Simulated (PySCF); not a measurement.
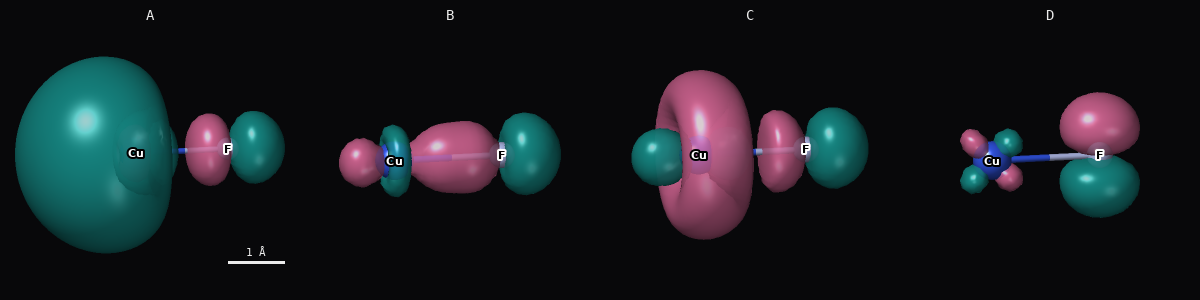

The picture shows: CuF (charge +1, doublet). Four frontier β-spin orbitals, each drawn at the value that holds 80 % of its norm (teal and pink are the two phases), in no order; of a degenerate pair one member is drawn.

Theory: PySCF 2.14.0, PBE0/cc-pVDZ(-PP), non-relativistic Hamiltonian with scalar-relativistic core potentials where named, at a bond length of 1.697 Å.

### Name the orbitals and rank them from lowest to highest energy.

Orbital B: σ, occupied in this spin, −19.17 eV; shared between the atoms (Cu 40 %, F 60 %).
Orbital D: π, occupied in this spin, −17.14 eV; mainly on F (85 %).
Orbital C: σ, empty in this spin, −13.24 eV; mainly on Cu (80 %).
Orbital A: σ, empty in this spin, −10.62 eV; mainly on Cu (90 %).
